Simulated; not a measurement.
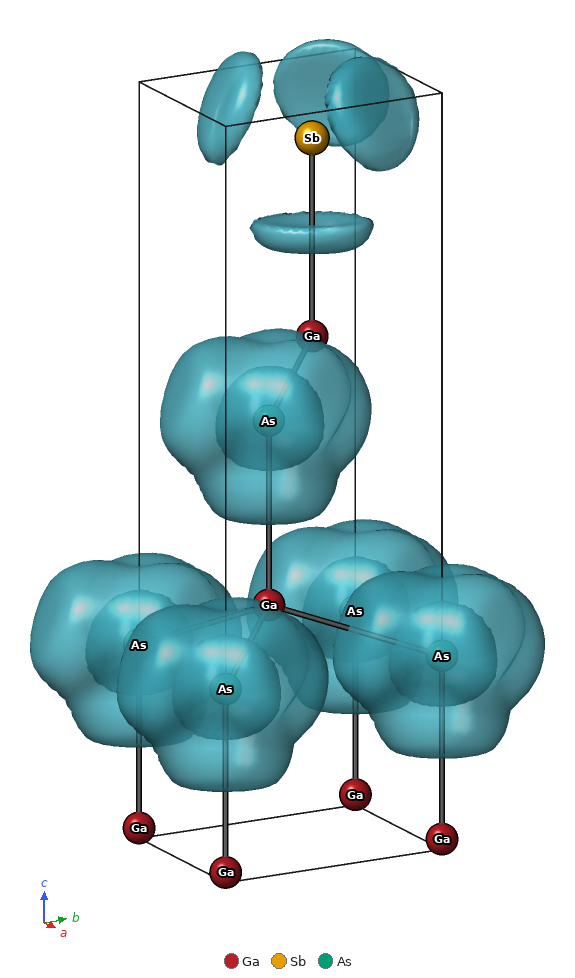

The picture shows: Ga$_{3}$SbAs$_{2}$. Isosurface of the ELF at 0.6 (cyan), seen slightly off an axis. Only the valence region is drawn (cores and ρ < 0.01 e/Å³ removed). Sticks mark near contacts.

Space group P3m1; a structure generated by program, which may or may not match a known phase; computed pressure about −3 GPa in this cell.

Method: DFT PBEsol, scalar-relativistic, plane waves, PAW.

In a PAW calculation such maps are meaningful between the atoms, not at the nuclei.

Input file:

```
crystal:
  lattice:
    - [4.1776494884, 0.0, 0.0]
    - [-2.0888247442, 3.617950585, 0.0]
    - [0.0, 0.0, 10.2389541514]
  atoms:
    - { symbol: Ga, position: [0.0, 0.0, 0.0137059193] }
    - { symbol: Ga, position: [0.6666666667, 0.3333333333, 0.3330412313] }
    - { symbol: Ga, position: [0.3333333333, 0.6666666667, 0.6541308693] }
    - { symbol: Sb, position: [0.3333333333, 0.6666666667, 0.9162203772] }
    - { symbol: As, position: [0.0, 0.0, 0.2560916271] }
    - { symbol: As, position: [0.6666666667, 0.3333333333, 0.5768099757] }
basis:
  ecutwfc: 420
kpoints:
  mp_grid: { grid: [12, 12, 4] }
  band_path:
    path:
      - [[0.0, 0.0, 0.0], [0.5, 0.0, 0.0], [0.33333333, 0.33333333, 0.0], [0.0, 0.0, 0.0], [0.0, 0.0, 0.5], [0.5, 0.0, 0.5], [0.33333333, 0.33333333, 0.5], [0.0, 0.0, 0.5]]
      - [[0.5, 0.0, 0.5], [0.5, 0.0, 0.0]]
      - [[0.33333333, 0.33333333, 0.5], [0.33333333, 0.33333333, 0.0]]
    npoints: 14
hamiltonian:
  xc: pbesol
scf:
  occupations: { method: gaussian, width: 0.1 }
  n_extra_bands: 15
output:
  forces: true
  stress: true
  eigenvalues: true
  populations: true
  dos: { projected: true, de: 0.02, nscf_kmesh: { grid: [15, 15, 5] } }
  bader: true
  write_density: true
  write_potential: true
  elf: true
  volumetric_format: npy
```

Run with:

```sh
dft run input.yaml --threads 1 --pin off --max-ram 2560MiB --backend cpu --events-out ev --progress --plain --runs-dir out
```

Below, planes, directions and counts refer to the conventional cell (a = 4.18 Å, b = 4.18 Å, c = 10.24 Å, α = 90.00°, β = 90.00°, γ = 120.00°).

Identify the bonds, lone pairs and shells in this picture.

Answer. The ELF exceeds this value in four regions between bonded Ga–Sb atoms and two regions on As in which the atom's valence shell and bonds are merged, counted in one cell of 6 atoms. Regions shared between cells count once.

Values along some short contacts:
Ga–As (2.48 Å): the ELF peaks at about 0.80 between the atoms. Ga–Sb (2.61 Å): the ELF peaks at about 0.70 between the atoms.

Timing: a run of the PBEsol single point behind this (6 atoms in its input) took 6.2 min of wall time on one thread of Arm Neoverse V1, with a peak memory of 0.94 GiB. The host was shared, so the time is rough. The program was a development build.
